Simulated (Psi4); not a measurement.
Run report: GeH2Cl, geometry relaxation (part 1 of 3)

System: GeH2Cl, multiplicity 2.
Method: HF/def2-SVP, UHF (Psi4 1.11).

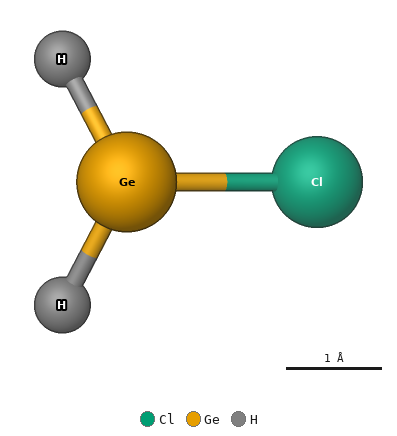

The input geometry (ball-and-stick view, seen on its broad side). Sticks mark near contacts. Bond lengths as drawn: Cl–Ge 2.14 Å and Ge–H 1.53 Å.

The input (calc.py)
```python
import psi4

psi4.set_memory('1600 MB')
psi4.set_num_threads(1)
psi4.core.set_output_file('psi4.out', False)

molecule = psi4.geometry("""
0 2
Cl    -1.771500    -0.157700     0.977200
Ge     0.027400     0.080300    -0.156400
H     -0.198900    -0.525000    -1.541400
H      0.413600     1.558900    -0.131900
units angstrom
symmetry c1
""")

psi4.set_options({
    'reference': 'uhf',
    'geom_maxiter': 50,
})

E, wfn = psi4.optimize("scf/def2-SVP", return_wfn=True)
print(f'total energy {E:.8f} hartree = {E * 27.211386:.5f} eV')
molecule.save_xyz_file('final.xyz', False)
```

Command:
```bash
python calc.py
```

What the program printed
```
gradient() will perform analytic gradient computation.

   => Loading Basis Set <=

    Name: DEF2-SVP
    Role: ORBITAL
    Keyword: BASIS

         ---------------------------------------------------------
                                   SCF
                              UHF Reference
                        1 Threads,   1525 MiB Core
         ---------------------------------------------------------

  ==> Geometry <==

    Molecular point group: c1
    Full point group: C1

    Geometry (in Angstrom), charge = 0, multiplicity = 2:

       Center              X                  Y                   Z               Mass
    ------------   -----------------  -----------------  -----------------  -----------------
         CL          -1.233155147438    -0.170893849047     0.788536110857    34.968852682000
         GE           0.565744852562     0.067106150953    -0.345063889143    73.921177761000
         H            0.339444852562    -0.538193849047    -1.730063889143     1.007825032230
         H            0.951944852562     1.545706150953    -0.320563889143     1.007825032230

  Running in c1 symmetry.

  Rotational constants: A =      3.99976  B =      0.15024  C =      0.14691 [cm^-1]
  Rotational constants: A = 119909.67291  B =   4504.03317  C =   4404.24480 [MHz]
  Nuclear repulsion =  162.924311726395388

  Charge       = 0
  Multiplicity = 2
  Electrons    = 51
  Nalpha       = 26
  Nbeta        = 25

  ==> Algorithm <==

  SCF Algorithm Type is DF.
  DIIS enabled.
  MOM disabled.
  Fractional occupation disabled.
  Guess Type is SAD.
  Energy threshold   = 1.00e-08
  Density threshold  = 1.00e-08
  Integral threshold = 1.00e-12

  ==> Primary Basis <==

  Basis Set: DEF2-SVP
    Blend: DEF2-SVP
    Number of shells: 26
    Number of basis functions: 60
    Number of Cartesian functions: 64
    Spherical Harmonics?: true
    Max angular momentum: 2

   => Loading Basis Set <=

    Name: (DEF2-SVP AUX)
    Role: JKFIT
    Keyword: DF_BASIS_SCF

  ==> Integral Setup <==

  DFHelper Memory: AOs need 0.014 GiB; user supplied 1.118 GiB.
  SCF_SUBTYPE=INCORE selected. In-core MEM_DF algorithm will be used.
  Using in-core AOs.

  ==> MemDFJK: Density-Fitted J/K Matrices <==

    J tasked:                   Yes
    K tasked:                   Yes
    wK tasked:                   No
    Memory [MiB]:              1144
    Algorithm:                 Core
    Schwarz Cutoff:           1E-12
    Mask sparsity (%):       1.6667
    Fitting Condition:        1E-10

   => Auxiliary Basis Set <=

  Basis Set: (DEF2-SVP AUX)
    Blend: DEF2-UNIVERSAL-JKFIT
    Number of shells: 110
    Number of basis functions: 430
    Number of Cartesian functions: 566
    Spherical Harmonics?: true
    Max angular momentum: 5

  Minimum eigenvalue in the overlap matrix is 2.0446910663E-02.
  Reciprocal condition number of the overlap matrix is 5.6734084858E-03.
    Using symmetric orthogonalization.

  ==> Pre-Iterations <==

  SCF Guess: Superposition of Atomic Densities via on-the-fly atomic UHF (no occupation information).

   -------------------------
    Irrep   Nso     Nmo
   -------------------------
     A         60      60
   -------------------------
    Total      60      60
   -------------------------

  ==> Iterations <==

                           Total Energy        Delta E     RMS |[F,P]|

   @DF-UHF iter SAD: -2531.40269314535817   -2.53140e+03   0.00000e+00
   @DF-UHF iter   1: -2534.54010655796810   -3.13741e+00   3.45254e-02 ADIIS/DIIS
   @DF-UHF iter   2: -2535.14098308347729   -6.00877e-01   2.78883e-02 ADIIS/DIIS
   @DF-UHF iter   3: -2535.61837820242044   -4.77395e-01   2.32415e-03 ADIIS/DIIS
   @DF-UHF iter   4: -2535.62546881697608   -7.09061e-03   3.68486e-04 ADIIS/DIIS
   @DF-UHF iter   5: -2535.62636530190002   -8.96485e-04   1.69100e-04 ADIIS/DIIS
   @DF-UHF iter   6: -2535.62658470836368   -2.19406e-04   6.58455e-05 DIIS
   @DF-UHF iter   7: -2535.62662543569195   -4.07273e-05   1.80517e-05 DIIS
   @DF-UHF iter   8: -2535.62662795829920   -2.52261e-06   5.09499e-06 DIIS
   @DF-UHF iter   9: -2535.62662815696467   -1.98665e-07   2.10927e-06 DIIS
   @DF-UHF iter  10: -2535.62662819676962   -3.98049e-08   8.99359e-07 DIIS
   @DF-UHF iter  11: -2535.62662820525111   -8.48149e-09   2.33737e-07 DIIS
   @DF-UHF iter  12: -2535.62662820574178   -4.90672e-10   8.16312e-08 DIIS
   @DF-UHF iter  13: -2535.62662820579953   -5.77529e-11   3.64638e-08 DIIS
   @DF-UHF iter  14: -2535.62662820581318   -1.36424e-11   1.14456e-08 DIIS
   @DF-UHF iter  15: -2535.62662820581363   -4.54747e-13   3.08207e-09 DIIS
  Energy and wave function converged.

  ==> Post-Iterations <==

   @Spin Contamination Metric:   3.580594601E-03
   @S^2 Expected:                7.500000000E-01
   @S^2 Observed:                7.535805946E-01
   @S   Expected:                5.000000000E-01
   @S   Observed:                5.000000000E-01

    Orbital Energies [Eh]
    ---------------------

    Alpha Occupied:

       1A   -405.238215     2A   -104.779687     3A    -52.165132
       4A    -46.267696     5A    -46.265579     6A    -46.264488
       7A    -10.543347     8A     -8.018488     9A     -8.015739
      10A     -8.014910    11A     -7.224690    12A     -5.205541
      13A     -5.201043    14A     -5.197375    15A     -1.677107
      16A     -1.675071    17A     -1.672057    18A     -1.670251
      19A     -1.668873    20A     -1.081544    21A     -0.735367
      22A     -0.528854    23A     -0.514519    24A     -0.477495
      25A     -0.444673    26A     -0.337456

    Alpha Virtual:

      27A      0.118943    28A      0.169029    29A      0.176753
      30A      0.253539    31A      0.415342    32A      0.434512
      33A      0.459966    34A      0.501852    35A      0.506517
      36A      0.582729    37A      0.617607    38A      0.652349
      39A      0.815205    40A      0.899351    41A      0.997558
      42A      1.052172    43A      1.068333    44A      1.083881
      45A      1.130101    46A      1.210745    47A      1.236502
      48A      1.237061    49A      1.561942    50A      1.696763
      51A      1.802956    52A      1.873584    53A      1.948273
      54A      2.109596    55A      2.187845    56A      2.748897
      57A      2.761159    58A      2.792695    59A      2.963012
      60A      3.042470

    Beta Occupied:

       1A   -405.235649     2A   -104.778737     3A    -52.163725
       4A    -46.265359     5A    -46.264205     6A    -46.263793
       7A    -10.542329     8A     -8.016986     9A     -8.014424
      10A     -8.012986    11A     -7.218994    12A     -5.200207
      13A     -5.196774    14A     -5.192833    15A     -1.675250
      16A     -1.671622    17A     -1.670741    18A     -1.667266
      19A     -1.666262    20A     -1.073260    21A     -0.689448
      22A     -0.515176    23A     -0.499540    24A     -0.457760
      25A     -0.439032

    Beta Virtual:

      26A      0.029423    27A      0.142577    28A      0.182778
      29A      0.210366    30A      0.271596    31A      0.420253
      32A      0.453334    33A      0.507319    34A      0.521074
      35A      0.555250    36A      0.618743    37A      0.649308
      38A      0.676813    39A      0.823516    40A      0.910961
      41A      1.007058    42A      1.059940    43A      1.068854
      44A      1.093278    45A      1.141636    46A      1.217261
      47A      1.237973    48A      1.248390    49A      1.568136
      50A      1.707807    51A      1.810628    52A      1.883921
      53A      1.956028    54A      2.117952    55A      2.197330
      56A      2.764553    57A      2.772896    58A      2.811783
      59A      2.970739    60A      3.049979

    Final Occupation by Irrep:
              A
    DOCC [    25 ]
    SOCC [     1 ]
    NA   [    26 ]
    NB   [    25 ]

  @DF-UHF Final Energy: -2535.62662820581363

   => Energetics <=

    Nuclear Repulsion Energy =            162.9243117263953877
    One-Electron Energy =               -3855.8243205399503495
    Two-Electron Energy =                1157.2733806077412737
    Total Energy =                      -2535.6266282058136312

  UHF NO Occupations:
  HONO-2 :   24  A 1.9997299
  HONO-1 :   25  A 1.9987072
  HONO-0 :   26  A 1.0000000
  LUNO+0 :   27  A 0.0012928
  LUNO+1 :   28  A 0.0002701
  LUNO+2 :   29  A 0.0000804
  LUNO+3 :   30  A 0.0000625

Computation Completed

Properties will be evaluated at   0.000000,   0.000000,   0.000000 [a0]

Properties computed using the SCF density matrix

 Multipole Moments:

 ------------------------------------------------------------------------------------
     Multipole            Electronic (a.u.)      Nuclear  (a.u.)        Total (a.u.)
 ------------------------------------------------------------------------------------

 L = 1.  Multiply by 2.5417464519 to convert [e a0] to [Debye]
 Dipole X            :          3.6268485           -2.9638701            0.6629783
 Dipole Y            :         -0.3720244            0.4718905            0.0998661
 Dipole Z            :         -1.0262520            0.5904292           -0.4358228
 Magnitude           :                                                    0.7996593

 ------------------------------------------------------------------------------------

	total time  =          1 seconds =       0.02 minutes

         ------------------------------------------------------------
                                   SCF GRAD
         ------------------------------------------------------------

  ==> Geometry <==

    Molecular point group: c1
    Full point group: C1

    Geometry (in Angstrom), charge = 0, multiplicity = 2:

       Center              X                  Y                   Z               Mass
    ------------   -----------------  -----------------  -----------------  -----------------
         CL          -1.233155147438    -0.170893849047     0.788536110857    34.968852682000
         GE           0.565744852562     0.067106150953    -0.345063889143    73.921177761000
         H            0.339444852562    -0.538193849047    -1.730063889143     1.007825032230
         H            0.951944852562     1.545706150953    -0.320563889143     1.007825032230

  Nuclear repulsion =  162.924311726395388

  ==> Basis Set <==

  Basis Set: DEF2-SVP
    Blend: DEF2-SVP
    Number of shells: 26
    Number of basis functions: 60
    Number of Cartesian functions: 64
    Spherical Harmonics?: true
    Max angular momentum: 2

  ==> DFJKGrad: Density-Fitted SCF Gradients <==

    Gradient:                    1
    J tasked:                  Yes
    K tasked:                  Yes
    wK tasked:                  No
    Integrals threads:           1
    Memory [MiB]:             1144
    Schwarz Cutoff:          1E-12
    Fitting Condition:       1E-10

   => Auxiliary Basis Set <=

  Basis Set: (DEF2-SVP AUX)
    Blend: DEF2-UNIVERSAL-JKFIT
    Number of shells: 110
    Number of basis functions: 430
    Number of Cartesian functions: 566
    Spherical Harmonics?: true
    Max angular momentum: 5

  -Total Gradient:
     Atom            X                  Y                   Z
    ------   -----------------  -----------------  -----------------
       1        0.010792925410     0.000814787619    -0.005893937629
       2       -0.012584656404     0.003213767231     0.000682373961
       3        0.000774827749    -0.002428442771     0.002332521825
       4        0.001016903200    -0.001600112082     0.002879041884

	total time  =          0 seconds =       0.00 minutes

    			-----------------------------------------

    			 OPTKING 3.0: for geometry optimizations

    			        with contributions from

    			-----------------------------------------

	                            ===> Fragment 1 <==

	 Z (Atomic Numbers)          Masses                          Geom
	      17.000000            34.968853         -2.33032550 -0.32294257  1.49011729
	      32.000000            73.921178          1.06910283  0.12681225 -0.65207625
	       1.000000             1.007825          0.64145781 -1.01703898 -3.26934693
	       1.000000             1.007825          1.79891506  2.92096130 -0.60577796

	 - Coordinate -           - BOHR/RAD -       - ANG/DEG -
	 R(1,2)           =         4.043190           2.139564
	 R(2,3)           =         2.888145           1.528341
	 R(2,4)           =         2.888259           1.528401
	 B(1,2,3)         =         1.887659         108.154888
	 B(1,2,4)         =         1.887641         108.153876
	 B(3,2,4)         =         2.020931         115.790807
	 O(1,2,3,4)       =        -0.944360         -54.107828
	 O(3,2,1,4)       =         0.875142          50.141969
	 O(4,2,1,3)       =        -0.875149         -50.142366

	        --- Internal Coordinate Step in ANG or DEG, aJ/ANG or AJ/DEG ---
	-------------------------------------------------------------------------------
	           Coordinate      Previous         Force          Change          New
	           ----------      --------        ------          ------        ------
	               R(1,2)       2.13956        0.10124        0.02875       2.16831
	               R(2,3)       1.52834        0.01044        0.00424       1.53258
	               R(2,4)       1.52840        0.01026        0.00417       1.53257
	             B(1,2,3)     108.15489        0.00006       -0.26086     107.89402
	             B(1,2,4)     108.15388        0.00006       -0.26014     107.89374
	             B(3,2,4)     115.79081       -0.00030       -2.47791     113.31290
	           O(1,2,3,4)     -54.10783       -0.00003       -1.90598     -56.01381
	           O(3,2,1,4)      50.14197        0.00023        3.00561      53.14757
	           O(4,2,1,3)     -50.14237       -0.00023       -3.00533     -53.14770
	-------------------------------------------------------------------------------

	                                 ==> Convergence Check <==

	Measures of convergence in internal coordinates in au.

	Criteria marked as inactive (o), active & met (*), and active & unmet ( ).

	----------------------------------------------------------------------------------------------~
	   Step    Total Energy     Delta E     Max Force     RMS Force      Max Disp      RMS Disp   ~
	----------------------------------------------------------------------------------------------~
	  Convergence Criteria     1.00e-06 *    3.00e-04 *             o    1.20e-03 *             o~
	----------------------------------------------------------------------------------------------~
	     1   -2535.62662821   -2.54e+03      1.23e-02      4.59e-03 o    5.43e-02      3.59e-02 o  ~
	----------------------------------------------------------------------------------------------

Next Geometry in Ang
	Fragment 1 (Ang)

	   Cl  -1.2522137652  -0.1733353124   0.8004398839
	   Ge   0.5822737271   0.0540629555  -0.3329239229
	    H   0.3441098346  -0.5188964694  -1.7342843973
	    H   0.9498096138   1.5418934301  -0.3403871202

    Structure for next step:
    Molecular point group: c1
    Full point group: C1

    Geometry (in Angstrom), charge = 0, multiplicity = 2:

    CL          -1.257244394983    -0.164012636483     0.788813518124
    GE           0.577243097382     0.063385631396    -0.344550288651
    H            0.339079204817    -0.509573793455    -1.745910763009
    H            0.944778984027     1.551216106039    -0.352013485969

gradient() will perform analytic gradient computation.

  ==> Geometry <==

    Molecular point group: c1
    Full point group: C1

    Geometry (in Angstrom), charge = 0, multiplicity = 2:

       Center              X                  Y                   Z               Mass
    ------------   -----------------  -----------------  -----------------  -----------------
         CL          -1.257244394983    -0.164012636483     0.788813518124    34.968852682000
         GE           0.577243097382     0.063385631396    -0.344550288651    73.921177761000
         H            0.339079204817    -0.509573793455    -1.745910763009     1.007825032230
         H            0.944778984027     1.551216106039    -0.352013485969     1.007825032230

  Running in c1 symmetry.

  Rotational constants: A =      3.96971  B =      0.14624  C =      0.14331 [cm^-1]
  Rotational constants: A = 119008.87233  B =   4384.22240  C =   4296.21204 [MHz]
  Nuclear repulsion =  161.035207835474779

  Charge       = 0
  Multiplicity = 2
  Electrons    = 51
  Nalpha       = 26
  Nbeta        = 25

  ==> Algorithm <==

  SCF Algorithm Type is DF.
  DIIS enabled.
  MOM disabled.
  Fractional occupation disabled.
  Guess Type is READ.
  Energy threshold   = 1.00e-08
  Density threshold  = 1.00e-08
  Integral threshold = 1.00e-12

   => Loading Basis Set <=

    Name: DEF2-SVP
    Role: ORBITAL
    Keyword: BASIS

  Reading orbitals from file scr/psi4.default.388771.180.npy, no projection.

   => Auxiliary Basis Set <=

  Basis Set: (DEF2-SVP AUX)
    Blend: DEF2-UNIVERSAL-JKFIT
    Number of shells: 110
    Number of basis functions: 430
    Number of Cartesian functions: 566
    Spherical Harmonics?: true
    Max angular momentum: 5

  Minimum eigenvalue in the overlap matrix is 2.0402451708E-02.
  Reciprocal condition number of the overlap matrix is 5.6695897153E-03.
    Using symmetric orthogonalization.

  ==> Pre-Iterations <==

  SCF Guess: Orbitals guess was supplied from a previous computation.

   -------------------------------------------------------
    Irrep   Nso     Nmo     Nalpha   Nbeta   Ndocc  Nsocc
   -------------------------------------------------------
     A         60      60      26      25      25       1
   -------------------------------------------------------
    Total      60      60      26      25      25       1
   -------------------------------------------------------

  ==> Iterations <==

                           Total Energy        Delta E     RMS |[F,P]|
```

Timing: the Psi4 run behind this (4 atoms in its input) took 4.2 s on one thread of Intel Xeon 6975P-C (Granite Rapids). The host was shared with other jobs, which can slow a run.
